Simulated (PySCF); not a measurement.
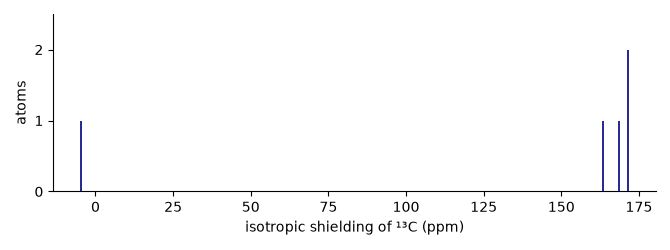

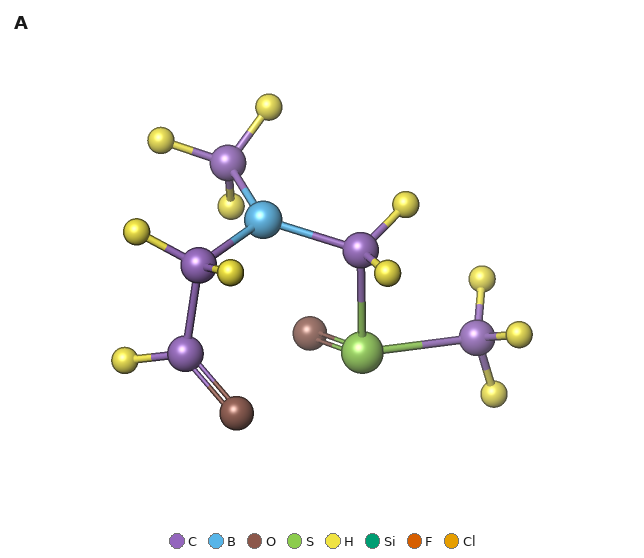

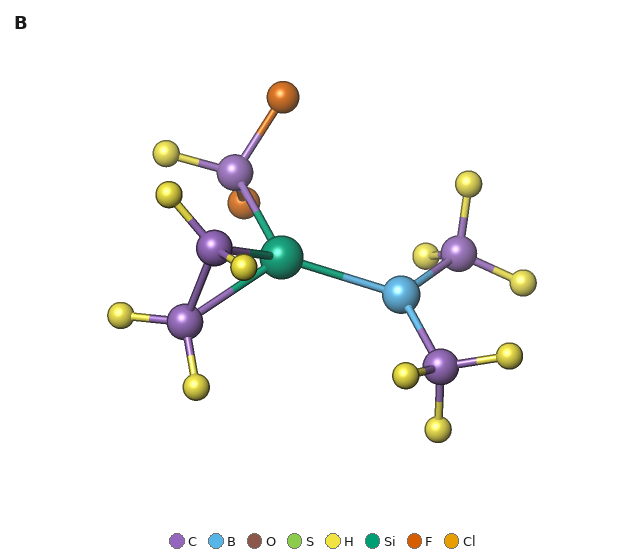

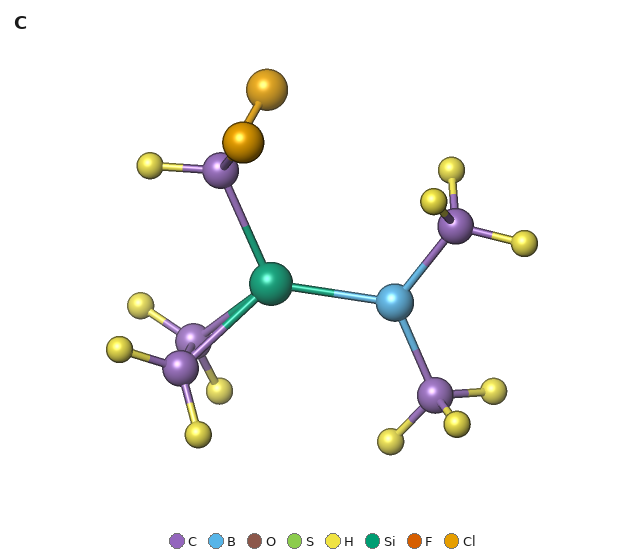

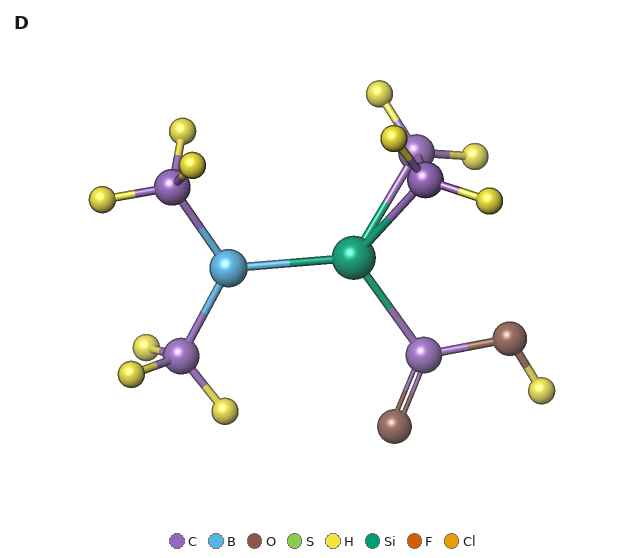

The sticks are computed shieldings of one of the molecules, for one fixed geometry (GFN2-xTB) with near-equal lines merged to their mean. Low shielding means a high chemical shift. Method: GIAO PBE0/pcSseg-1 NMR shielding, non-relativistic, gas phase (PySCF 2.14.0).

**Which molecule gives this pattern?**

D, `CB(C)[Si]1(C(=O)O)CC1`. Its 5 C atoms give lines at −4.8, 163.3, 168.4, 171.6 (2 atoms) ppm.

The geometry is semi-empirical. Around B, Si such bond lengths and angles can be off by a tenth of an ångström or more and by several degrees, and values that hang on the shape move with them.

Time and hardware: 4 timed runs behind this (PBE0/pcSseg-1 NMR shielding; inputs of 20 atoms) needed 80 s to 1.7 min of wall time each, on one thread of Arm Neoverse N1. The hosts were shared, so the times are rough.
